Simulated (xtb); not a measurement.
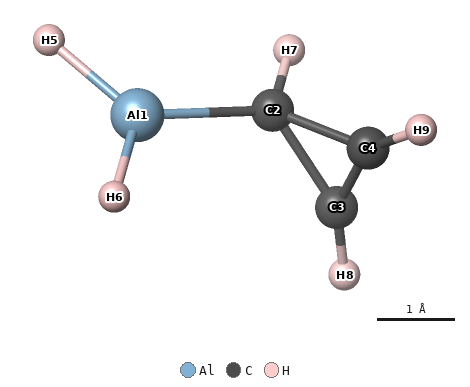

*The input geometry (ball-and-stick view, seen at a tilt; atoms are numbered from 1 in the order of the input). Sticks mark near contacts.*

## Energy and gradient calculation of C3H5Al

- system: C3H5Al, SMILES [AlH2][CH]1C=C1
- method: GFN1-xTB (xtb 6.7.1)

The geometry comes from this level: GFN2-xTB.

## Input file (geom.xyz)
```
9
start
Al    -0.58011000     1.38207000    -0.78198000
C      0.60192000    -0.07312000    -0.14768000
C      0.04167000    -1.46412000     0.18941000
C      0.34131000    -0.74113000     1.21426000
H     -0.11912000     2.52136000    -1.72928000
H     -2.06381000     1.44728000    -0.32737000
H      1.66592000    -0.08919000    -0.44784000
H     -0.30722000    -2.37339000    -0.23503000
H      0.41944000    -0.60976000     2.26552000
```

## File xtb.inp
```
$chrg 0
$spin 0
$end
```

Run on 1 thread of Intel Xeon @ 2.90GHz (Ice Lake), 16 GiB of memory available, shared host.

Launch command:
```bash
xtb geom.xyz --gfn 1 -I xtb.inp --grad > geom.out
```

## What the program printed
```
* xtb version 6.7.1
   ID    Z sym.   atoms
    1   13 Al     1
    2    6 C      2-4
    3    1 H      5-9

           -------------------------------------------------
          |                Calculation Setup                |
           -------------------------------------------------

          program call               : xtb geom.xyz --gfn 1 -I xtb.inp --grad
          coordinate file            : geom.xyz
          omp threads                :                     1

           -------------------------------------------------
          |                 G F N 1 - x T B                 |
           -------------------------------------------------

      * Hamiltonian:
        H0-scaling (s, p, d)           1.850000    2.250000    2.000000
        zeta-weighting                 0.000000
      * Dispersion:
        s8                             2.400000
        a1                             0.630000
        a2                             5.000000
        s9                             0.000000
      * Repulsion:
        kExp                           1.500000
        rExp                           1.000000
      * Coulomb:
        alpha                          2.000000
        third order                    atomic
        anisotropic                    false
      * Halogen bond correction:
        rad-scale                      1.300000
        damping                        0.440000

          ...................................................
          :                      SETUP                      :
          :.................................................:
          :  # basis functions                  32          :
          :  # atomic orbitals                  31          :
          :  # shells                           19          :
          :  # electrons                        20          :
          :  # halogen bonds                     0          :
          :  max. iterations                   250          :
          :  Hamiltonian                  GFN1-xTB          :
          :  restarted?                      false          :
          :  GBSA solvation                  false          :
          :  PC potential                    false          :
          :  electronic temp.          300.0000000     K    :
          :  accuracy                    1.0000000          :
          :  -> integral cutoff          0.2500000E+02      :
          :  -> integral neglect         0.1000000E-07      :
          :  -> SCF convergence          0.1000000E-05 Eh   :
          :  -> wf. convergence          0.2000000E-04 e    :
          :  Broyden damping             0.4000000          :
          :  net charge                          0          :
          :  unpaired electrons                  0          :
          ...................................................

 iter      E             dE          RMSdq      gap      omega  full diag
   1    -10.2940736 -0.102941E+02  0.837E+00    4.41       0.0  T
   2    -10.3352818 -0.412082E-01  0.503E+00    4.14       1.0  T
   3    -10.3352459  0.358662E-04  0.685E-01    3.91       1.0  T
   4    -10.3369388 -0.169287E-02  0.168E-01    4.01       1.0  T
   5    -10.3370074 -0.686080E-04  0.143E-02    4.02       2.3  T
   6    -10.3370080 -0.626144E-06  0.318E-03    4.02      10.5  T
   7    -10.3370081 -0.373181E-07  0.121E-03    4.02      27.5  T
   8    -10.3370081 -0.424775E-08  0.171E-04    4.02     194.4  T
   9    -10.3370081 -0.350102E-10  0.521E-05    4.02     640.4  T

   *** convergence criteria satisfied after 9 iterations ***

         #    Occupation            Energy/Eh            Energy/eV
      -------------------------------------------------------------
         1        2.0000           -0.6651173             -18.0988
       ...           ...                  ...                  ...
         4        2.0000           -0.5480562             -14.9134
         5        2.0000           -0.5294761             -14.4078
         6        2.0000           -0.5005716             -13.6212
         7        2.0000           -0.4676806             -12.7262
         8        2.0000           -0.4406436             -11.9905
         9        2.0000           -0.4400167             -11.9735
        10        2.0000           -0.3915032             -10.6533 (HOMO)
        11                         -0.2436698              -6.6306 (LUMO)
        12                         -0.1938195              -5.2741
        13                         -0.1435666              -3.9066
        14                         -0.1202315              -3.2717
        15                         -0.1142221              -3.1081
       ...                                ...                  ...
        31                          1.0744171              29.2364
      -------------------------------------------------------------
                  HL-Gap            0.1478334 Eh            4.0228 eV
             Fermi-level           -0.3175865 Eh           -8.6420 eV

 SCC (total)                   0 d,  0 h,  0 min,  0.006 sec
 SCC setup                      ...        0 min,  0.000 sec (  1.233%)
 Dispersion                     ...        0 min,  0.000 sec (  0.547%)
 classical contributions        ...        0 min,  0.000 sec (  0.294%)
 integral evaluation            ...        0 min,  0.002 sec ( 25.738%)
 iterations                     ...        0 min,  0.002 sec ( 25.562%)
 molecular gradient             ...        0 min,  0.003 sec ( 44.984%)
 printout                       ...        0 min,  0.000 sec (  1.509%)

         :::::::::::::::::::::::::::::::::::::::::::::::::::::
         ::                     SUMMARY                     ::
         :::::::::::::::::::::::::::::::::::::::::::::::::::::
         :: total energy             -10.182417029343 Eh    ::
         :: gradient norm              0.015479997772 Eh/a0 ::
         :: HOMO-LUMO gap              4.022752212893 eV    ::
         ::.................................................::
         :: SCC energy               -10.337008080825 Eh    ::
         :: -> electrostatic           0.006597944233 Eh    ::
         :: repulsion energy           0.157047195094 Eh    ::
         :: dispersion energy         -0.002456143612 Eh    ::
         :: halogen bond corr.         0.000000000000 Eh    ::
         :: add. restraining           0.000000000000 Eh    ::
         :: total charge               0.000000000000 e     ::
         :::::::::::::::::::::::::::::::::::::::::::::::::::::

           -------------------------------------------------
          |                Property Printout                |
           -------------------------------------------------

    * Orbital Energies and Occupations

         #    Occupation            Energy/Eh            Energy/eV
      -------------------------------------------------------------
         1        2.0000           -0.6651173             -18.0988
         2        2.0000           -0.5964586             -16.2305
         3        2.0000           -0.5920573             -16.1107
         4        2.0000           -0.5480562             -14.9134
         5        2.0000           -0.5294761             -14.4078
         6        2.0000           -0.5005716             -13.6212
         7        2.0000           -0.4676806             -12.7262
         8        2.0000           -0.4406436             -11.9905
         9        2.0000           -0.4400167             -11.9735
        10        2.0000           -0.3915032             -10.6533 (HOMO)
        11                         -0.2436698              -6.6306 (LUMO)
        12                         -0.1938195              -5.2741
        13                         -0.1435666              -3.9066
        14                         -0.1202315              -3.2717
        15                         -0.1142221              -3.1081
        16                         -0.0916137              -2.4929
        17                         -0.0887888              -2.4161
        18                         -0.0542732              -1.4768
        19                         -0.0437511              -1.1905
        20                         -0.0411462              -1.1196
        21                         -0.0315647              -0.8589
       ...                                ...                  ...
        31                          1.0744171              29.2364
      -------------------------------------------------------------
                  HL-Gap            0.1478334 Eh            4.0228 eV
             Fermi-level           -0.3175865 Eh           -8.6420 eV

  Mulliken/CM5 charges         n(s)   n(p)   n(d)
     1Al    0.35057  0.15330   1.334  1.127  0.189
     2C    -0.15355 -0.17451   1.071  3.083  0.000
     3C    -0.01760 -0.07237   1.047  2.971  0.000
     4C    -0.01856 -0.07326   1.047  2.972  0.000
     5H    -0.14132 -0.06116   1.141  0.000  0.000
     6H    -0.14565 -0.06557   1.146  0.000  0.000
     7H     0.02176  0.07812   0.978  0.000  0.000
     8H     0.05204  0.10758   0.948  0.000  0.000
     9H     0.05231  0.10788   0.948  0.000  0.000

Wiberg/Mayer (AO) data.
largest (>0.10) Wiberg bond orders for each atom

 ---------------------------------------------------------------------------
     #   Z sym  total        # sym  WBO       # sym  WBO       # sym  WBO
 ---------------------------------------------------------------------------
     1  13 Al   2.832 --     2 C    0.927     6 H    0.849     5 H    0.847
     2   6 C    3.843 --     7 H    0.941     1 Al   0.927     3 C    0.906
                             4 C    0.904
     3   6 C    3.967 --     4 C    2.005     8 H    0.961     2 C    0.906
     4   6 C    3.967 --     3 C    2.005     9 H    0.961     2 C    0.904
     5   1 H    0.980 --     1 Al   0.847
     6   1 H    0.978 --     1 Al   0.849
     7   1 H    1.011 --     2 C    0.941
     8   1 H    0.998 --     3 C    0.961
     9   1 H    0.998 --     4 C    0.961
 ---------------------------------------------------------------------------

Topologies differ in total number of bonds
Writing topology from bond orders to xtbtopo.mol

 dipole moment from electron density (au)
     X       Y       Z
   0.2761  -0.5543   0.2993  total (Debye):    1.748

           -------------------------------------------------
          | TOTAL ENERGY              -10.182417029343 Eh   |
          | GRADIENT NORM               0.015479997772 Eh/α |
          | HOMO-LUMO GAP               4.022752212893 eV   |
           -------------------------------------------------

------------------------------------------------------------------------
------------------------------------------------------------------------
 total:
 *  cpu-time:     0 d,  0 h,  0 min,  0.012 sec
 * ratio c/w:     1.000 speedup
 SCF:
 *  cpu-time:     0 d,  0 h,  0 min,  0.006 sec
 * ratio c/w:     1.000 speedup
```

## Standard error
```
normal termination of xtb
```

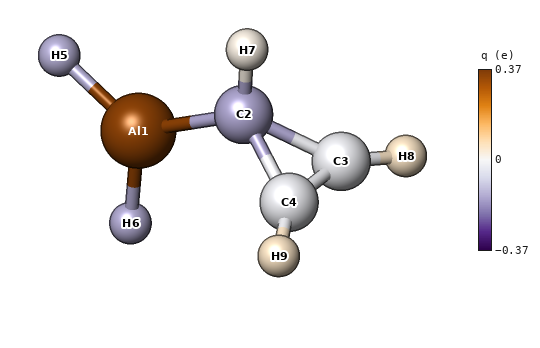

*Mulliken charges, as the colour of each atom (ball-and-stick view, seen at an oblique angle; atoms are numbered from 1 in the order of the input).*

By element: Al +0.35, C −0.15 to −0.02 and H −0.15 to +0.05 e.

## Summary

| quantity | value |
| --- | --- |
| outcome | converged |
| electrons treated | 20 |
| total energy | −10.182417 hartree |
| dispersion energy | −0.002456 hartree |
| basis functions | 32 |
| largest force | 0.365 eV/Å |
| HOMO | −10.65 eV |
| LUMO | −6.63 eV |
| dipole moment | 1.75 D |
| peak memory | 0.07 GiB |
